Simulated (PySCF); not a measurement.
Input file:

```
{"job": {"kind": "uv", "xc": "wB97X-D", "basis": "def2-SVPD", "nstates": 8, "ntriplets": 3}, "charge": 0, "multiplicity": 1}
O      3.010981     1.445309     0.821094
C      3.307291     0.292461     0.992651
C      3.051578    -0.797836     0.011796
S      1.451964    -1.445219     0.627377
Si     0.097967     0.151145     0.031647
Si    -2.043679    -0.704519     0.268697
Si    -3.675645     0.859785    -0.221996
H      3.706067    -0.067326     1.958528
H      2.929137    -0.440716    -1.009044
H      3.764012    -1.615776     0.073224
H      0.540389     0.442874    -1.333183
H      0.438900     1.296048     0.868027
H     -2.214544    -1.228123     1.632296
H     -2.198451    -1.896974    -0.579294
H     -5.034485     0.337657    -0.082786
H     -3.555717     1.353286    -1.595717
H     -3.582762     2.029953     0.652843
```

Launched as:

```sh
OMP_NUM_THREADS=1 python probes_run.py task.json out
```

Geometry: GFN2-xTB.

The calculation used wB97X-D/def2-SVPD, SCF density, gas phase (PySCF 2.14.0).

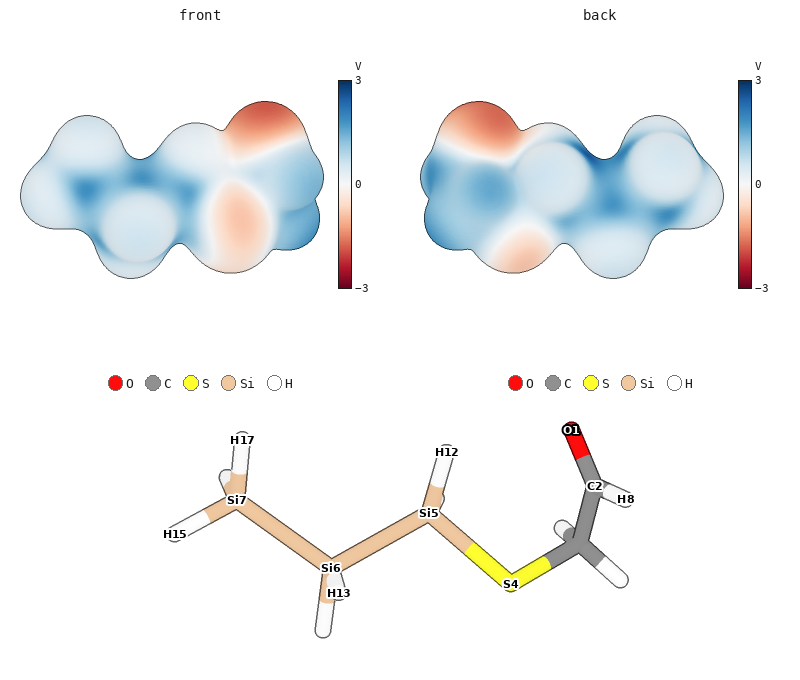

C2H10OSSi3. The molecular electrostatic potential painted on the density surface at 0.004 e/bohr³, seen from the front and from behind; the colour scale runs from red (negative) to blue (positive). The bare structure is drawn below in the same view.

Q: Which sites attract a positive test charge, and which a negative one?

A: A positive charge is drawn to the negative regions and a negative charge to the positive ones. The most negative region (about −1.8 V) lies over O1, the most positive (about +2.1 V) over Si5. O1 is a likely acceptor of a hydrogen bond.

Q: How polar is the molecule by this calculation?

A: Its dipole moment is 1.61 D.

Run time: the TDDFT wB97X-D/def2-SVPD run behind this (17 atoms in its input) took 2.2 min of wall time on one thread of Arm Neoverse N1, with a peak memory of 1.1 GiB. The host was shared with other jobs, which can slow a run.
